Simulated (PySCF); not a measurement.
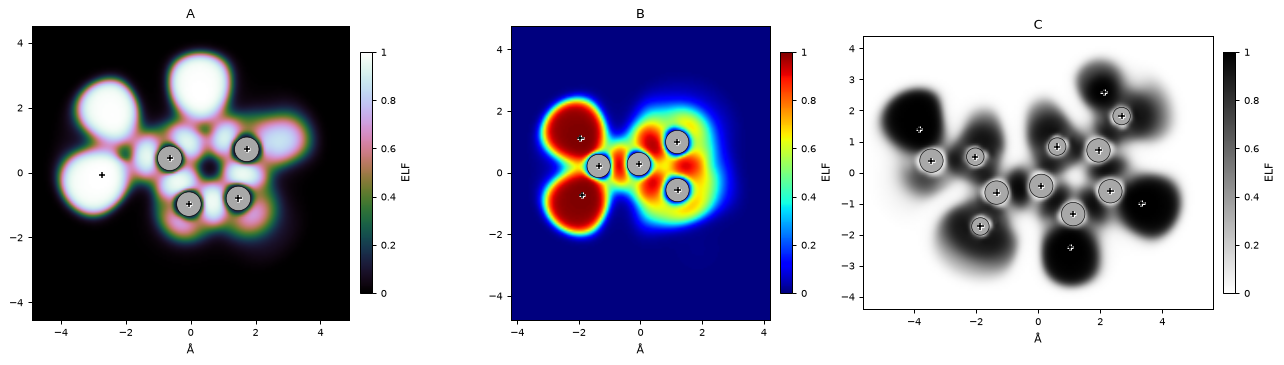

The electron localisation function of 3 systems, each on a plane through atoms (crosses mark nuclei in the plane; grey discs cover the cores).

Level of theory: PBE0/def2-SVPD, SCF density, gas phase in PySCF.

System 1: C6H11F, the plane of atoms C4, C5 and C6. Geometry: GFN2-xTB.

```xyz
18

C     2.0961   -0.4674   -0.0704
C     0.6225   -0.4294    0.3045
C    -0.3241   -0.8231   -0.8308
C    -1.6834   -0.3442   -0.3269
C    -1.3811    0.9864    0.3783
C     0.1202    0.9676    0.7016
F     0.7590    1.9393   -0.0504
H     2.7132   -0.1673    0.7736
H     2.2921    0.2093   -0.8981
H     2.3784   -1.4741   -0.3687
H     0.4452   -1.0918    1.1583
H    -0.3031   -1.8915   -1.0387
H    -0.0446   -0.2849   -1.7377
H    -2.4082   -0.2249   -1.1301
H    -2.0836   -1.0643    0.3889
H    -1.5734    1.8302   -0.2843
H    -1.9822    1.1163    1.2767
H     0.3482    1.2201    1.7426
```

System 2: C6H6O4 (SMILES COC(=O)c1ccc(O)o1), the plane of atoms O9, C8 and O10. Geometry: GFN2-xTB.

```xyz
16

C     2.9524    1.0171   -0.5109
O     1.5531    0.8494   -0.3473
C     1.1548   -0.3876   -0.0035
O     1.9107   -1.3156    0.1625
C    -0.2905   -0.4770    0.1437
C    -1.0784   -1.5498    0.4803
C    -2.4111   -1.0962    0.4824
C    -2.3429    0.2305    0.1453
O    -3.3187    1.1284    0.0052
O    -1.0812    0.6202   -0.0620
H     3.1022    2.0570   -0.7895
H     3.3260    0.3516   -1.2922
H     3.4741    0.7894    0.4214
H    -0.7252   -2.5366    0.6961
H    -3.2973   -1.6528    0.6989
H    -2.9356    1.9810   -0.2417
```

System 3: C4H4B2F4 (SMILES C=C1CC1(B(F)F)B(F)F), the plane of atoms H11, C1 and H12. Geometry: GFN2-xTB.

```xyz
14

C     1.4394    1.2126   -1.0144
C     0.8504    0.4526   -0.1333
C     0.8109   -0.2696    1.1082
C    -0.4345   -0.2891    0.1684
B    -1.6340    0.6126    0.5859
F    -2.8521    0.4916    0.1047
F    -1.5010    1.5828    1.4729
B    -0.6575   -1.5857   -0.6653
F    -1.7916   -1.9008   -1.2524
F     0.3035   -2.4750   -0.8423
H     2.4439    1.5669   -0.8527
H     0.9539    1.5141   -1.9267
H     0.7056    0.2815    2.0316
H     1.3621   -1.1950    1.1932
```

Q: Which map belongs to which system?

A: Panel A is system 1, C6H11F: the plane holds C and H. C–C (1.54 Å): the ELF peaks at about 0.95 between the atoms: a covalent bond. Panel B is system 3, C4H4B2F4: the plane holds C and H. C–C (1.30 Å): the ELF peaks at about 0.90 between the atoms; a short, multiple covalent bond. Panel C is system 2, C6H6O4: the plane holds C, O and H. C–O (1.21 Å): the ELF peaks at about 0.85 between the atoms (a short, multiple covalent bond).

Run times: 3 timed runs behind this (TDDFT PBE0/def2-SVPD; inputs of 14 to 18 atoms) needed 41 to 66 s of wall time each, on one thread of Arm Neoverse V1 or Arm Neoverse V2. The hosts were shared, so the times are rough.
